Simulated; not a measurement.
# Transmission: linear Cu chain; one Cu replaced by La

The transmission of a linear Cu chain; one Cu replaced by La, at zero bias (LDA). The grey steps count the channels that the perfect lead has open at each energy, the most that could pass. Where they leave the plot they lie above its upper end.

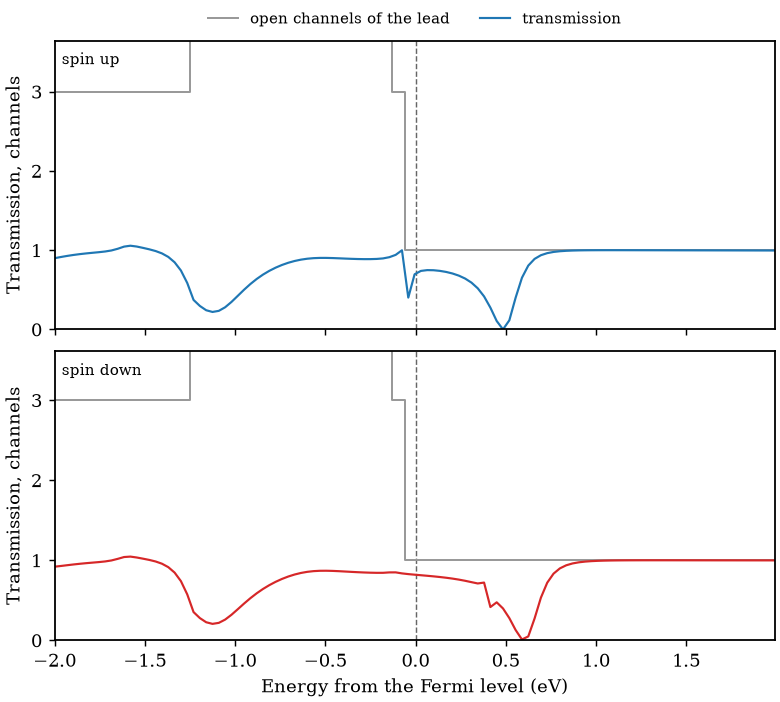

At the Fermi level 0.696 of one spin-up and 0.820 of one spin-down channel get through, together 0.758 G₀ (G₀ = 2e²/h, both spins of one channel). From 0.7 to 2.0 eV for spin up over 95 % of what the lead offers passes. From 0.9 to 2.0 eV for spin down over 95 % of what the lead offers passes. The leads are straight, evenly spaced chains, which a free chain of such atoms needn't be.

Unless a measurement is named, the values are calculated.

Cost of the run (SCF, transmission and DOS, LDA, spin-polarised, LaCu12, 13 atoms, k-mesh 1×1×4, cutoff 420 eV): 4.6 min of wall time on 4 threads of Arm Neoverse V2, shared host.
